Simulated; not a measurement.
# HfPbO3: from a guess to a relaxed structure, part 3 of 3

Where does this trial cell of HfPbO3 go when cell and atoms are let free?

DFT PBE, scalar-relativistic, plane waves, PAW. Earlier steps stand in the parts before.

### 4 Final relaxation

The end of the coarse run is made exact in the group found at a tolerance of 0.06 Å and reduced to its primitive cell.

The input, input.yaml:

```yaml
crystal:
  lattice:
    - [4.2495176806, 0.0, 0.0]
    - [-2.1247588403, 3.6801902652, 0.0]
    - [0.0, 0.0, 6.3224254226]
  atoms:
    - { symbol: Hf, position: [0.0, 0.0, 0.0] }
    - { symbol: Pb, position: [0.0, 0.0, 0.5] }
    - { symbol: O, position: [0.5, 0.0, 0.0] }
    - { symbol: O, position: [0.0, 0.5, 0.0] }
    - { symbol: O, position: [0.5, 0.5, 0.0] }
basis:
  ecutwfc: 420
kpoints:
  mp_grid: { grid: [12, 12, 6] }
hamiltonian:
  xc: pbe
scf:
  occupations: { method: gaussian, width: 0.1 }
output:
  forces: true
  stress: true
  eigenvalues: true
relax:
  adjacent_minimum: "off"
  f_tol: 0.01
  max_steps: 80
  cell: { stress_tol: 0.05 }
```

Started as:

```bash
$ dft run input.yaml --threads 1 --pin off --max-ram 2560MiB --backend cpu --events-out ev --progress --plain --runs-dir out
```

Log, cut to the lines that bear on the results:

```text
Warning: RAYON_NUM_THREADS=1 ignored (pool sized by the plan → 1); use --threads N
[...]
Pseudopotentials: kind: paw
Pseudopotential: Hf, paw, valence charge 26, recommended cutoff 420 eV (normal), Hf.paw
Pseudopotential: Pb, paw, valence charge 14, recommended cutoff 420 eV (normal), Pb.paw
Pseudopotential: O, paw, valence charge 6, recommended cutoff 420 eV (normal), O.paw
Functional definition: PBE
[...]
Crystal: 5 atoms, lattice volume = 98.877 Å³
[...]
  cell:  # Å, volume = 99.7580 Å³
    - [4.240030143581657, 0.0, 0.0]
    - [-2.1200150717908284, 3.6719738171534964, 0.0]
    - [0.0, 0.0, 6.407358536772337]
  atoms:
    - { symbol: Hf, position: [-2.0283965881356477e-37, 8.040647084035494e-37, 0.0] }
    - { symbol: Pb, position: [1.983854474747075e-36, -2.6711302177473837e-36, 0.5] }
    - { symbol: O, position: [0.5, 7.359236314201978e-37, 0.0] }
    - { symbol: O, position: [0.0, 0.5, 0.0] }
    - { symbol: O, position: [0.5, 0.5, 0.0] }
```

Run time: 1.9 min. Hardware: 1 thread of Intel Xeon at 2.70GHz, shared host; peak memory 0.55 GiB.

The steps of the relaxation:

| step | E - E(step 1) (eV/cell) | largest force component (eV/Å) | pressure (GPa) | volume (Å³) |
| --- | --- | --- | --- | --- |
| 1 | 0.0000 | 0.0000 | -0.10 | 98.88 |
| 2 | -0.0025 | 0.0000 | -0.08 | 99.56 |
| 3 | -0.0025 | 0.0000 | 0.02 | 99.60 |
| 4 | -0.0048 | 0.0000 | 0.06 | 99.60 |
| 5 | -0.0044 | 0.0000 | 0.00 | 99.76 |
| 6 | -0.0048 | 0.0000 | 0.00 | 99.76 |

Step 1 is the start. Steps 4, 6 each repeat the geometry before them on a plane-wave basis chosen anew, so the energy can jump there without any move.

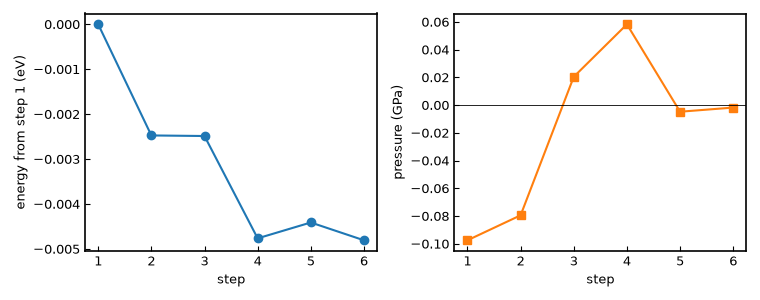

Energy and pressure along the relaxation.

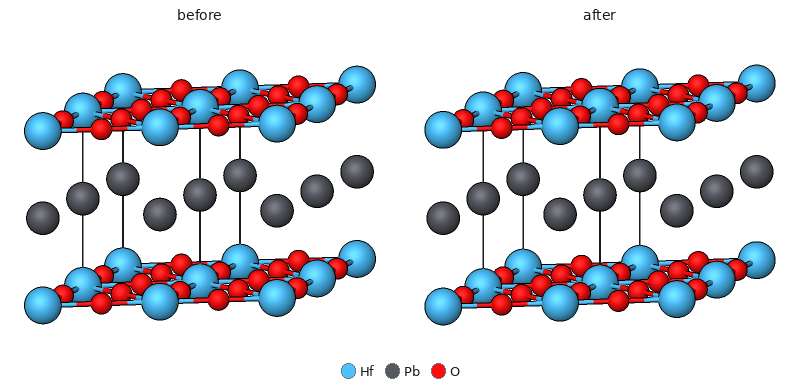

Before and after, at one scale.

|  | before | after | change |
| --- | --- | --- | --- |
| a (Å) | 4.250 | 4.240 | -0.2 % |
| b (Å) | 4.250 | 4.240 | -0.2 % |
| c (Å) | 6.322 | 6.407 | +1.3 % |
| volume (Å³/atom) | 19.78 | 19.95 | +0.9 % |
| shortest distance (Å) | 2.125 | 2.120 | -0.2 % |
| space group (0.01 Å) | P6/mmm | P6/mmm | same |

The run keeps the 24 symmetry operations of the start, so it could not have lowered the symmetry.

### 5 Changed: ecutrho_ratio 6

The input, input.yaml:

```yaml
crystal:
  lattice:
    - [4.2400301436, 0.0, 0.0]
    - [-2.1200150718, 3.6719738172, 0.0]
    - [0.0, 0.0, 6.4073585368]
  atoms:
    - { symbol: Hf, position: [0.0, 0.0, 0.0] }
    - { symbol: Pb, position: [0.0, 0.0, 0.5] }
    - { symbol: O, position: [0.5, 0.0, 0.0] }
    - { symbol: O, position: [0.0, 0.5, 0.0] }
    - { symbol: O, position: [0.5, 0.5, 0.0] }
basis:
  ecutwfc: 420
  ecutrho_ratio: 6
kpoints:
  mp_grid: { grid: [12, 12, 6] }
hamiltonian:
  xc: pbe
scf:
  occupations: { method: gaussian, width: 0.1 }
output:
  forces: true
  eigenvalues: true
  stress: true
```

Started as:

```bash
$ dft run input.yaml --threads 1 --pin off --max-ram 2560MiB --backend cpu --events-out ev --progress --plain --runs-dir out
```

Log, cut to the lines that bear on the results:

```text
Warning: RAYON_NUM_THREADS=1 ignored (pool sized by the plan → 1); use --threads N
[...]
[... 5 set-up lines as earlier in the session ...]
[...]
Crystal: 5 atoms, lattice volume = 99.758 Å³
[...]
  atom   2  Pb    -0.00000000    -0.00000000     0.00000000
  atom   3  O     -0.00000000     0.00000000     0.00000000
  atom   4  O      0.00000000     0.00000000     0.00000000
  atom   5  O      0.00000000     0.00000000     0.00000000
[...]
--- Stress (GPa, compression-positive) ---
       -0.006767      -0.000000       0.000000
       -0.000000      -0.006767      -0.000000
        0.000000      -0.000000       0.007951
  P = ⅓ Tr σ = -0.0019 GPa (-0.019 kbar)
--- Band table (eV; the first three rows and the last of 76) ---
[...]
```

Wall time 19 s (1 thread of Intel Xeon at 2.70GHz, shared host); peak memory 0.56 GiB.

| run | ending | energy change | pressure (GPa) | gap (eV) | force (eV/Å) | cycles | time |
| --- | --- | --- | --- | --- | --- | --- | --- |
| step 4 | converged | 0 | 0.0 | 0.00 | 0.00 | - | 1.9 min |
| variant | converged | 0.0 meV/atom | 0.0 | 0.00 | 0.00 | 8 | 19 s |

Changing the numerical grids hardly moves the energy: 0.0 meV/atom.

### 6 Summary of results

What follows sums up all 3 parts. Changes of volume or cell count from the first structure of part 1.

```
                                                              quantity                                                                       value
                                symmetry at the end (tolerance 0.05 Å)                                                space group P6/mmm (No. 191)
                                                     conventional cell  a = 4.240 Å, b = 4.240 Å, c = 6.407 Å, α = 90.00°, β = 90.00°, γ = 120.00°
                                                                volume                                                               19.95 Å³/atom
energy over the elements (uncorrected; H, N, O, F and Cl as molecules)                                                               -0.80 eV/atom
                                                       gap on the mesh                                                                none (metal)
```

In words: The space group P6/mmm (No. 191) is kept, and the volume per atom grows by 20.4 % from the first guess. It lies below the elements, which doesn't yet make it stable: competing phases were not computed in this session. No finished test with a distortion of lower symmetry is shown, so the end may be a saddle point. The runs treat Hf, Pb without spin-orbit coupling.
